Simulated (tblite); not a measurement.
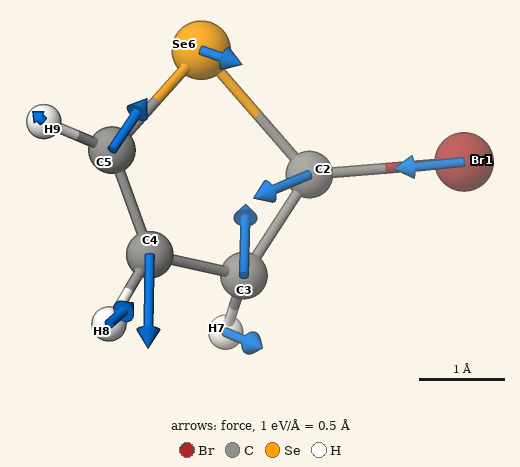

Starting geometry of C₄H₃BrSe (charge +1, multiplicity 2) with the computed forces as blue arrows. Style: ball-and-stick. Shown at a tilt.

These are results of GFN2-xTB geometry optimisation, gas phase in tblite, not measurements. 

> Is this structure relaxed? If not, where do the atoms go?

It isn't relaxed: the largest force vector, on C3, is 2.44 eV/Å. The final displacements follow the starting forces only in part (cosine between the two patterns 0.45). The largest move after the best rigid fit is that of H7, 0.83 Å. By element the largest moves are H 0.83 Å, Br 0.55 Å, Se 0.51 Å, C 0.16 Å. Some distances before and after: C5–Se6 1.957 → 1.808 Å, C2–C3 1.469 → 1.372 Å, Br1–C2 1.923 → 1.844 Å, C4–C5 1.319 → 1.394 Å. Bond angles that change, for instance: C2–C3–H7 112.7° → 122.8°, C4–C3–H7 115.5° → 123.3°, C3–C2–Se6 103.3° → 111.0°. The energy falls by 152.5 kJ/mol in 39 geometry steps. Cost: 0.58 s on 1 thread of Intel(R) Xeon(R) Processor @ 2.70GHz, with other jobs on the host.
